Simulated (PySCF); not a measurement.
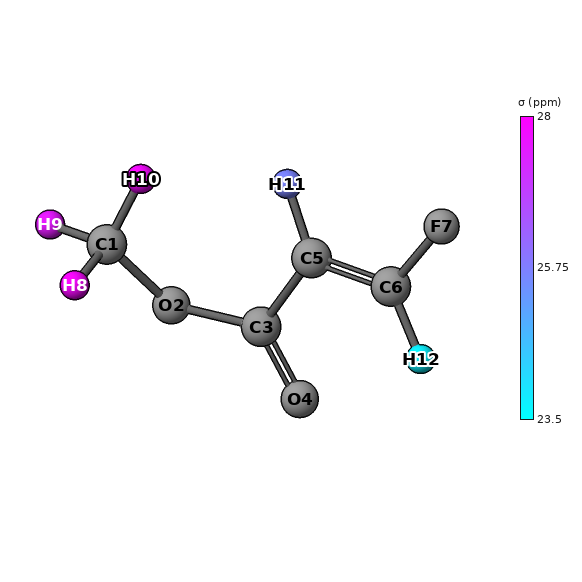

Atoms are coloured by their isotropic NMR shieldings (H only, the others grey). Geometry: an image of a reaction path computed with GFN2-xTB, not a minimum. Level of theory: GIAO PBE0/pcSseg-1 NMR shielding, non-relativistic, gas phase (PySCF 2.14.0).

Give the isotropic NMR shieldings of the H atoms atom by atom.

```
atom  σ (ppm)
  H8    27.85
  H9    27.51
 H10    27.80
 H11    25.66
 H12    23.76
```

The PBE0/pcSseg-1 NMR shielding run behind this (12 atoms in its input) took 8.7 s on one thread of Intel Xeon 6975P-C, with a peak memory of 0.71 GiB. The host was shared, so the time is rough.
